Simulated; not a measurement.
Cd3HgO4 (8 atoms in the cell), run with an electronic-structure code.

```
crystal:
  lattice:
    - [4.8099755592, 0.0, 0.0]
    - [0.0, 4.8099755592, 0.0]
    - [0.0, 0.0, 4.8099755592]
  atoms:
    - { symbol: Cd, position: [0.5, 0.0, 0.5] }
    - { symbol: Cd, position: [0.5, 0.5, 0.0] }
    - { symbol: Cd, position: [0.0, 0.5, 0.5] }
    - { symbol: Hg, position: [0.0, 0.0, 0.0] }
    - { symbol: O, position: [0.0, 0.5, 0.0] }
    - { symbol: O, position: [0.5, 0.5, 0.5] }
    - { symbol: O, position: [0.0, 0.0, 0.5] }
    - { symbol: O, position: [0.5, 0.0, 0.0] }
basis:
  ecutwfc: 420
kpoints:
  mp_grid: { grid: [8, 8, 8] }
hamiltonian:
  xc: pbe
scf:
  occupations: { method: methfessel_paxton, width: 2.0 }
  max_iter: 100
output:
  forces: true
  eigenvalues: true
  stress: true
```

Command:
```bash
dft run input.yaml --threads 4 --pin off --max-ram 8192MiB --backend cpu --events-out ev --progress --plain --runs-dir out
```

How does the iteration go?

Answer. The run converged; it took 7 iterations. The residual falls at every step. The input holds a fault (a smearing of electronvolts). The SCF closed all the same, which doesn't make the results meaningful for the real system.

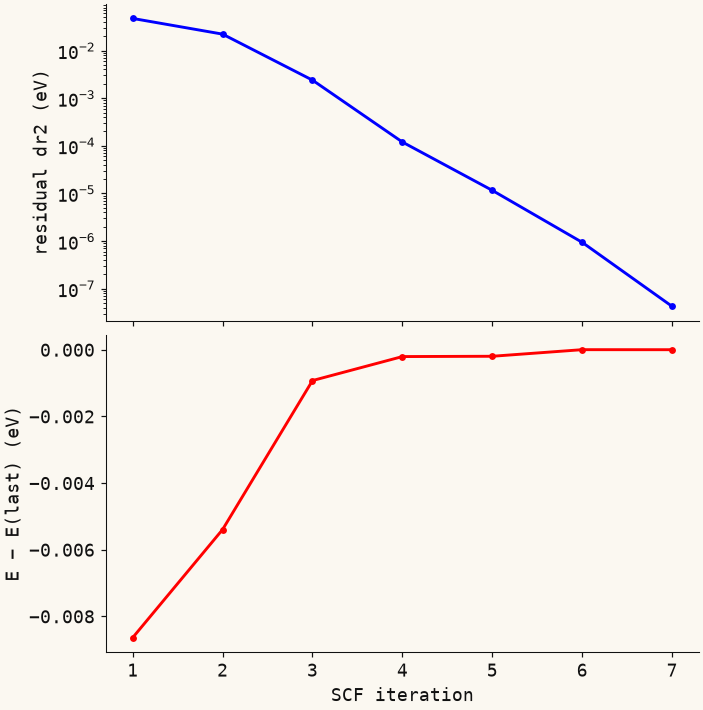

SCF iterations of a calculation: density residual dr2, Harris–Foulkes energy less its last value. The starting density is a sum of atomic densities corrected by a trained network.

Cost: the run behind this (8 atoms in its input) took 2.2 s of wall time on 4 threads of Intel Xeon 6975P-C (Granite Rapids), with a peak memory of 0.66 GiB. The host was shared, and the program was a development build.
